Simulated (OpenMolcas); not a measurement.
# SiN2H6O (SMILES N[SiH](N)O): a chain of runs

Wanted: a single-point energy (HF/ANO-RCC-MB), then a single-point energy (CASSCF(2,2)/ANO-RCC-VDZP), then the energy along one coordinate (CASPT2(2,2)/ANO-RCC-VDZP), then an energy scan (SC-NEVPT2(2,2)/ANO-RCC-VDZP), then the energy along one coordinate (MC-PDFT[tPBE](2,2)/ANO-RCC-VDZP) of SiN2H6O. 

The calculation is run with OpenMolcas 26.06.

**1. Starting point**

SiN2H6O has 10 atoms, charge 0, and is taken as a singlet. As SMILES, `N[SiH](N)O`. Geometry: relaxed at PBE0-D4/def2-TZVP. This is one conformer, not always the lowest.

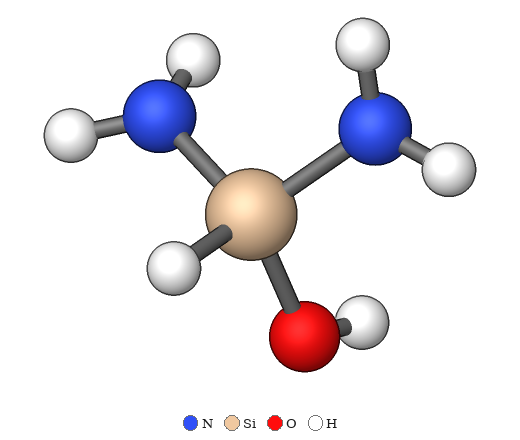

Viewed from a chosen angle; nitrogen blue, silicon light orange, oxygen red, hydrogen white.

**2. A single-point energy at HF/ANO-RCC-MB (DKH2) (run 1)**

File coord.xyz:

```xyz
10

N     -0.775500     1.215500    -0.137800
Si     0.492300     0.085700     0.087100
N     -0.248600    -1.249800     0.847400
O      1.206700    -0.118300    -1.384200
H     -0.620700     2.036300    -0.700200
H     -1.413200     1.405300     0.618200
H      1.642700     0.459500     0.944000
H     -1.123500    -1.625000     0.519700
H      0.302300    -1.942900     1.325300
H      0.620800    -0.317400    -2.116600
```

File step1.input:

```
* H6N2OSi Hartree-Fock
>>> EXPORT MOLCAS_PRINT=2

&GATEWAY
 Coord=coord.xyz
 Basis=ANO-RCC-MB
 Group=NoSym

&SEWARD

&SCF
 PrOrbitals=0

&LOCALISATION
 Occupied
 Freeze
 Pipek-Mezey

&LOCALISATION
 FileOrb=$Project.LocOrb
 Virtual
 Pipek-Mezey
```

Command:

```console
$ export MOLCAS_MEM=1860
$ pymolcas step1.input > step1.log
```

The program printed, shortened:

```text
--- Start Module: gateway ---
[...]
--- Stop Module: gateway /rc=_RC_ALL_IS_WELL_ ---
[...]
      Basis functions           30
[...]
       Convergence after  10 Iterations
[...]
::    Total SCF energy                               -476.6684522080
[...]
      Total spin, S                                     0.0000000000
[...]
      Total electronic charge=   42.000000
      Total            charge=   -0.000000
[...]
      Dipole Moment (debye):
      Origin of the operator (angstrom)=    0.2325    0.0005   -0.1175
                   X= -1.9872E+00               Y= -2.3300E-01               Z=  2.6540E-01           Total=  2.0183E+00
      Quadrupole Moment (debye*angstrom):
[...]
--- Start Module: localisation ---
[...]
--- Stop Module: localisation /rc=_RC_ALL_IS_WELL_ ---
--- Start Module: localisation ---
[...]
--- Stop Module: localisation /rc=_RC_ALL_IS_WELL_ ---
[...]
```

Run time: 6.6 s. Hardware: 1 thread of AMD EPYC 7R43 (Zen 3), shared host; peak memory 0.38 GiB.

**3. The energy at CASSCF(2,2)/ANO-RCC-VDZP (DKH2, RICD fitting) (run 2)**

coord.xyz is that of step 2.

File step2.input:

```
&GATEWAY
  Coord
  coord.xyz
  Basis
  ANO-RCC-MB
  Group
  NoSym

&SEWARD

&RASSCF
  FileOrb
  $CurrDir/step1.LocOrb
  Alter
  2
  1 13 21
  1 22 29
  Spin
  1
  Nactel
  2 0 0
  Inactive
  20
  Ras2
  2
  OrbListing
  Nothing
>>> COPY $Project.RunFile RUNFIL1
>>> COPY $Project.RasOrb INPORB

&GATEWAY
  Coord
  coord.xyz
  Basis
  ANO-RCC-VDZP
  Group
  NoSym
  RICD

&SEWARD
>>> COPY $Project.RunFile RUNFIL2

&EXPBAS

&RASSCF
  FileOrb
  $Project.ExpOrb
  Spin
  1
  Nactel
  2 0 0
  Inactive
  20
  Ras2
  2
  OrbListing
  Nothing
```

Command:

```console
$ export MOLCAS_MEM=1860
$ pymolcas step2.input > step2.log
```

The program printed, shortened:

```text
--- Start Module: gateway ---
[...]
      Basis functions           30
[...]
      Number of active orbitals                  2
[...]
      Spin quantum number                      0.0
[...]
      Active orbitals                            2
[...]
      Number of CSFs                             3
[...]
      Number of root(s) required                 1
[...]
      Convergence after 11 iterations
[...]
      printout of CI-coefficients larger than  0.05 for root  1
      energy=    -476.684414
      conf/sym  11     Coeff  Weight
             1  20   0.99545 0.99092
             3  02  -0.09531 0.00908
      Natural orbitals and occupation numbers for root  1
      sym 1:   1.981832   0.018168
      ************************************************************************************************************************
      *                                                    Final results                                                     *
[...]
::    RASSCF root number  1 Total energy:   -476.68441382
[...]
      Basis functions           90
[...]
      Convergence after 15 iterations
[...]
::    RASSCF root number  1 Total energy:   -477.11746373
[...]
      Total electronic charge=   42.000000
      Total            charge=   -0.000000
[...]
```

Wall time 19 s (1 thread of AMD EPYC 7R43 (Zen 3), shared host); peak memory 0.38 GiB.

[end of part 1 of 4]
